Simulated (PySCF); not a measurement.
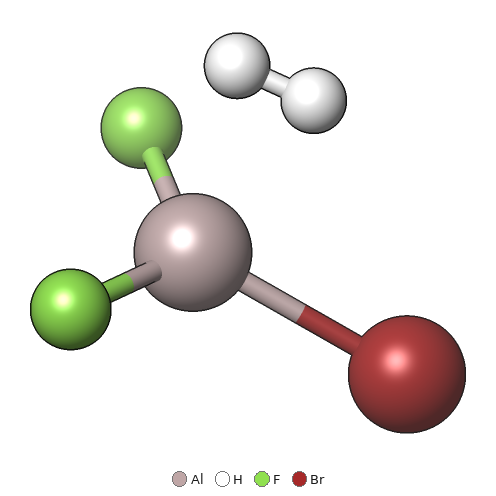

Rendered structure (ball-and-stick style). Every bond is drawn as one stick, whatever its order.

Computed geometry: PBE0-D4/def2-TZVP optimisation. No frequency run is at hand to confirm it as a minimum.

### Count the atoms of each element.

AlBrF2H2, 6 atoms: 1 aluminium, 1 bromine, 2 fluorine and 2 hydrogen. Judged by distances it falls into 2 fragments: AlBrF2, H2.

### How many atoms are distinct by symmetry?

5: 1 Al, 1 H, 2 F, 1 H, 1 Br.

### Count the bonded pairs by element.

2 Al–F, 1 H–H, 1 Al–Br. Sticks follow a distance rule.

### Give the symmetry (Schoenflies symbol).

Cs.

The PBE0-D4/def2-TZVP run behind this (6 atoms in its input) needed 65 s (wall time) on 4 threads of AMD EPYC 9R45. The host was shared with other jobs, which can slow a run.
